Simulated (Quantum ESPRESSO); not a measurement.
# Match the bands to the compounds

SnS, SnSe and SnTe in single layers of one structure, each from a PBE calculation by Quantum ESPRESSO. They differ in one element alone, S, Se and Te, which stand in one column of the periodic table. Each panel has its zero at its own valence-band top.

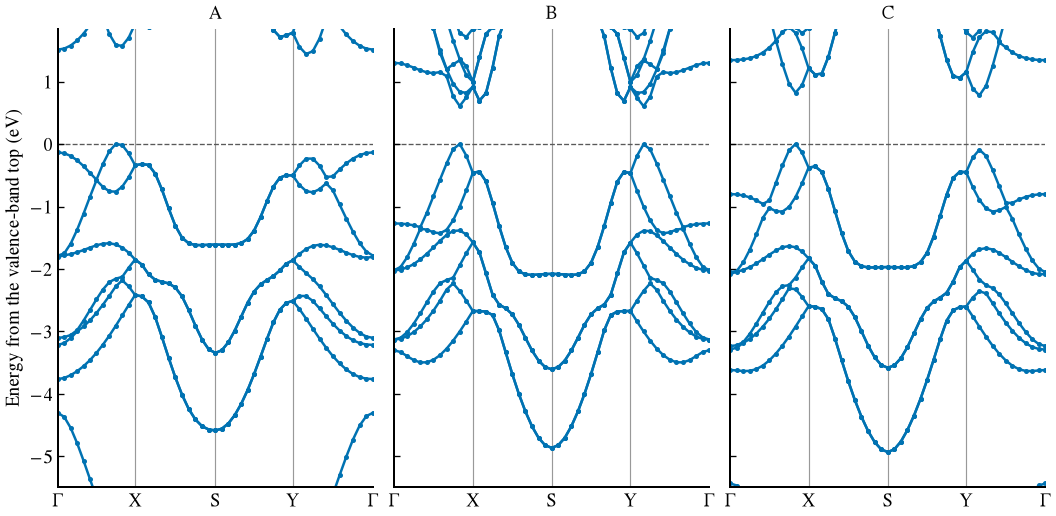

**Which panel shows which compound? The gap falls down the column in these runs.**

A is SnS, B is SnTe and C is SnSe.

| compound | a (Å) | gap on the path (eV) | kind | valence top | conduction bottom |
| --- | --- | --- | --- | --- | --- |
| SnS | 4.21 | 1.44 | indirect | between X and Γ (about 25 % of the way from X) | between Y and Γ (about 17 % of the way from Y) |
| SnSe | 4.32 | 0.78 | indirect | between X and Γ (about 17 % of the way from X) | between Y and Γ (about 17 % of the way from Y) |
| SnTe | 4.52 | 0.60 | nearly direct | between X and Γ (about 17 % of the way from X) | between Y and Γ (about 17 % of the way from Y) |

SnS is indirect, SnSe is indirect and SnTe is nearly direct. Spin–orbit coupling is left out, which matters most for the heaviest of them.

Wall times in the study that this comes from, which may hold more runs than are used here (Quantum ESPRESSO's pw.x, PBE, 4 atoms, cutoff 40 Ry), on shared hosts:

| run | formula | k-mesh | hardware | wall time |
| --- | --- | --- | --- | --- |
| SCF | SnS | 8×8×1 | 4 MPI ranks of Intel Xeon Platinum 8259CL at 2.50GHz (Skylake/Cascade Lake) | 43 s |
| bands at fixed density | SnS | – | 4 MPI ranks of Intel Xeon Platinum 8259CL at 2.50GHz (Skylake/Cascade Lake) | 51 s |
| SCF | SnSe | 8×8×1 | 4 MPI ranks of Arm Neoverse V1 | 54 s |
| bands at fixed density | SnSe | – | 4 MPI ranks of Arm Neoverse V1 | 93 s |
| SCF | SnTe | 8×8×1 | 8 MPI ranks of Arm Neoverse V1 | 30 s |
| bands at fixed density | SnTe | – | 8 MPI ranks of Arm Neoverse V1 | 42 s |

Each time is that of one step. Some steps read the files of earlier runs, which need not all be listed here.

[This study's Quantum ESPRESSO runs used version 7.5.]
